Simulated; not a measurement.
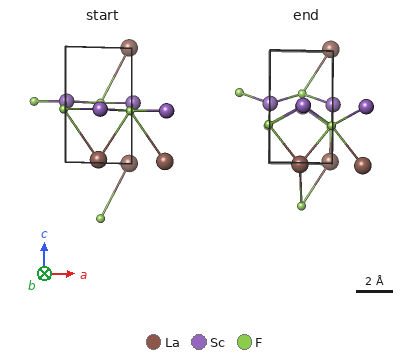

The structure of a crystal of LaScF (a generated structure, set up in P1) (coarse preliminary run) before (left) and after (right) a relaxation, at one scale.

The picture is a ball-and-stick view of the cell of the calculation, seen along the b axis.

All numbers below come from an electronic-structure code, DFT PBE, scalar-relativistic, plane waves, PAW. Settings: plane-wave cutoff 420 eV; k-point mesh 6 × 4 × 4; occupations gaussian; smearing width 0.2 eV; no spin polarisation; cell and atoms relaxed; force threshold 0.025 eV/Å; at most 60 steps.

### Summarise the run.

The run was cut off at its time limit before the relaxation converged, so the last structure is only a point on the way. The largest move relative to the cell is that of an F atom, 0.78 Å along −c. By element the largest moves are F 0.78 Å, La 0.32 Å, Sc 0.29 Å. The volume changes by −9.2 %, with a 3.721 → 3.524 Å (−5.3 %), b 6.237 → 6.159 Å (−1.2 %), c 6.473 → 6.283 Å (−2.9 %), α 88.2° → 89.6°, β 91.6° → 90.8°, γ 90.9° → 91.7°. Some distances before and after: F–La 3.941 → 3.075 Å, La–Sc 4.295 → 3.542 Å, F–La 3.906 → 3.271 Å, F–La 3.476 → 2.866 Å. New near contacts form: F–La (3.94 → 3.07 Å). Among the angles between lasting bonds that change: Sc–F–Sc 134.9° → 101.9°, Sc–F–Sc 120.8° → 99.9°, Sc–F–Sc 124.0° → 114.1°. The space group stays P1 (No. 1). The energy falls by 266 meV per atom in 5 geometry steps. Largest force component: 5.4 eV/Å at the start, 0.47 eV/Å at the end. Pressure: 4.92 GPa at the start and 0.20 GPa at the end.

Limits of the set-up: without a dispersion correction the spacing of layers or molecules that only dispersion holds together is unreliable.

The PBE cell relaxation behind this (6 atoms in its input) was stopped at its time limit after 6.2 min of wall time on one thread of Intel Xeon at 2.5 GHz (Skylake/Cascade Lake), with a peak memory of 0.55 GiB. Launch command: `dft run input.yaml --threads 1 --pin off --max-ram 2560MiB --backend cpu --events-out ev --progress --plain --runs-dir out`. The host was shared with other jobs. The program was a development build.
